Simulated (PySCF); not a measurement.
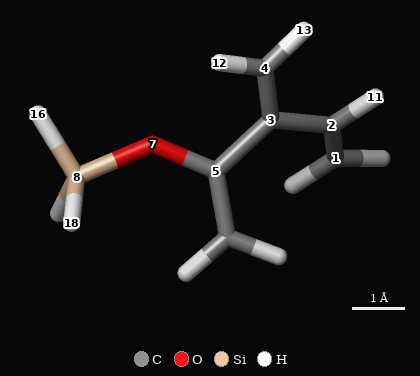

*The structure as given in the input (stick view, seen at a tilt; atoms are numbered from 1 in the order of the input).*

Bond lengths as drawn: C–C 1.33 to 1.48 Å, C–H 1.07 to 1.08 Å, C–O 1.35 Å, H–Si 1.45 to 1.46 Å and O–Si 1.62 Å.

# NMR shielding calculation of C6H10OSi

System: C6H10OSi, SMILES C=CC(=C)C(=C)O[SiH3].
Method: common gauge origin B97-D/pcSseg-1 NMR shielding, non-relativistic, gas phase (PySCF 2.14.0).

Some settings of this run were made unusual or wrong on purpose. The geometry comes from this level: GFN2-xTB. Figures and captions count atoms from 1; the log counts them from 0 in places.

Input file
```
{"job": {"kind": "nmr", "xc": "B97-D", "basis": "pcSseg-1", "pop": false, "gauge": [10, 10, 10], "scf": {"guess": "random", "max_cycle": 69}}, "charge": 0, "multiplicity": 1}
C     -2.318099     0.536178    -1.624351
C     -2.195574    -0.162706    -0.503543
C     -0.938054    -0.544975     0.133135
C     -0.886376    -1.596251     0.956445
C      0.293007     0.229207    -0.140794
C      0.308146     1.553253    -0.263319
O      1.406050    -0.536209    -0.195253
Si     2.992266    -0.216011    -0.325132
H     -1.462945     0.910588    -2.160835
H     -3.284340     0.746935    -2.050565
H     -3.081332    -0.552064    -0.017578
H      0.036881    -1.906933     1.413633
H     -1.763563    -2.178358     1.182354
H      1.228473     2.085094    -0.427255
H     -0.594512     2.128273    -0.181264
H      3.504295    -1.576313    -0.290293
H      3.294154     0.479623    -1.577746
H      3.452764     0.606988     0.795942
```

The first line tells a small driver script what to run in PySCF; the rest is the geometry in Å.

Run on 1 CPU thread, shared host.

Run as:
```bash
OMP_NUM_THREADS=1 python <driver script> task.json out
```

Log
```
start from random orthonormal orbitals
final grid: 144104 points
cycle   1  E = -408.3434069843  dE = -2.683e+02  |g| = 2.846e+01  |ddm| = 5.959e+02
cycle   2  E = -264.1796873351  dE =  1.442e+02  |g| = 2.448e+01  |ddm| = 5.092e+01
cycle   3  E = -515.5024895775  dE = -2.513e+02  |g| = 1.232e+01  |ddm| = 4.726e+01
cycle   4  E = -485.9791656443  dE =  2.952e+01  |g| = 1.242e+01  |ddm| = 5.027e+01
cycle   5  E = -561.1048820297  dE = -7.513e+01  |g| = 7.449e+00  |ddm| = 5.033e+01
cycle   6  E = -552.7290183897  dE =  8.376e+00  |g| = 1.071e+01  |ddm| = 4.188e+01
cycle   7  E = -588.6858703520  dE = -3.596e+01  |g| = 4.422e+00  |ddm| = 3.036e+01
cycle   8  E = -596.9341815608  dE = -8.248e+00  |g| = 2.734e+00  |ddm| = 1.142e+01
cycle   9  E = -595.8381959977  dE =  1.096e+00  |g| = 2.599e+00  |ddm| = 4.944e+00
cycle  10  E = -598.7457832437  dE = -2.908e+00  |g| = 9.729e-01  |ddm| = 3.167e+00
cycle  11  E = -598.8656457042  dE = -1.199e-01  |g| = 7.622e-01  |ddm| = 1.807e+00
cycle  12  E = -598.9706665091  dE = -1.050e-01  |g| = 4.876e-01  |ddm| = 1.134e+00
cycle  13  E = -599.0413805941  dE = -7.071e-02  |g| = 1.014e-01  |ddm| = 4.750e-01
cycle  14  E = -599.0425766789  dE = -1.196e-03  |g| = 7.645e-02  |ddm| = 1.599e-01
cycle  15  E = -599.0440953141  dE = -1.519e-03  |g| = 1.854e-02  |ddm| = 7.447e-02
cycle  16  E = -599.0441555037  dE = -6.019e-05  |g| = 1.052e-02  |ddm| = 2.583e-02
cycle  17  E = -599.0441836310  dE = -2.813e-05  |g| = 1.927e-03  |ddm| = 1.061e-02
cycle  18  E = -599.0441843361  dE = -7.051e-07  |g| = 1.062e-03  |ddm| = 3.190e-03
cycle  19  E = -599.0441846295  dE = -2.934e-07  |g| = 1.625e-04  |ddm| = 1.100e-03
cycle  20  E = -599.0441846362  dE = -6.673e-09  |g| = 6.291e-05  |ddm| = 2.277e-04
cycle  21  E = -599.0441846364  dE = -2.078e-10  |g| = 5.179e-05  |ddm| = 1.179e-04
cycle  22  E = -599.0441846371  dE = -6.781e-10  |g| = 1.873e-05  |ddm| = 6.076e-05
converged SCF energy = -599.0441846371

GIAO shielding tensors (ppm)
atom      isotropic    diamagn.    paramagn.     s11        s22        s33       span
  0 C      -69.791    -175.924     106.133   -280.973   -101.021    172.620    453.594
  1 C      -53.171     -74.888      21.716   -213.662    -56.528    110.677    324.339
  2 C       27.318     290.083    -262.765    -50.227     36.705     95.475    145.702
  3 C       12.777     141.635    -128.858   -219.704     33.267    224.768    444.473
  4 C       36.920     580.823    -543.903   -169.878     84.927    195.711    365.590
  5 C      245.884     991.292    -745.407     43.907    229.422    464.325    420.418
  6 O      -10.218     304.480    -314.698   -209.635   -144.920    323.901    533.536
  7 Si     505.895    1355.685    -849.791    393.606    519.274    604.803    211.198
  8 H        3.703      56.204     -52.501   -170.545    -49.825    231.478    402.024
  9 H     -167.679   -1029.839     862.160   -336.035   -270.168    103.167    439.202
 10 H     -118.472    -786.472     667.999   -295.926   -204.033    144.542    440.468
 11 H       81.981     528.464    -446.483   -119.515     52.690    312.768    432.284
 12 H     -134.351    -864.157     729.806   -318.939   -224.596    140.482    459.421
 13 H      241.740    1122.523    -880.783    -11.884    304.895    432.210    444.095
 14 H       98.155     380.310    -282.155   -148.146    136.203    306.408    454.553
 15 H     -176.484    -287.162     110.678   -582.719   -294.444    347.710    930.428
 16 H      -15.609      44.343     -59.952   -450.862    -48.373    452.407    903.269
 17 H      642.879    1479.061    -836.183     43.287    916.582    968.767    925.480
```

What the run reported

```json
{"quantity": "outcome", "value": "converged"}
{"quantity": "total energy", "value": "−599.044185 hartree"}
{"quantity": "HOMO", "value": "−5.37 eV"}
{"quantity": "LUMO", "value": "−1.75 eV"}
{"quantity": "dipole moment", "value": "0.41 D"}
{"quantity": "isotropic shielding, C", "value": "−69.8 to 245.9 ppm"}
{"quantity": "isotropic shielding, O", "value": "−10.2 ppm"}
{"quantity": "isotropic shielding, Si", "value": "505.9 ppm"}
{"quantity": "isotropic shielding, H", "value": "−176.5 to 642.9 ppm"}
{"quantity": "wall time", "value": "57 s"}
{"quantity": "peak memory", "value": "0.72 GiB"}
```

Some settings of this run were drawn to be unusual or wrong; see gauge = [10, 10, 10]. It converged; results that depend on the unusual settings are not reference values.

Hardware: one thread of Arm Neoverse V1. The machine was shared with other jobs.
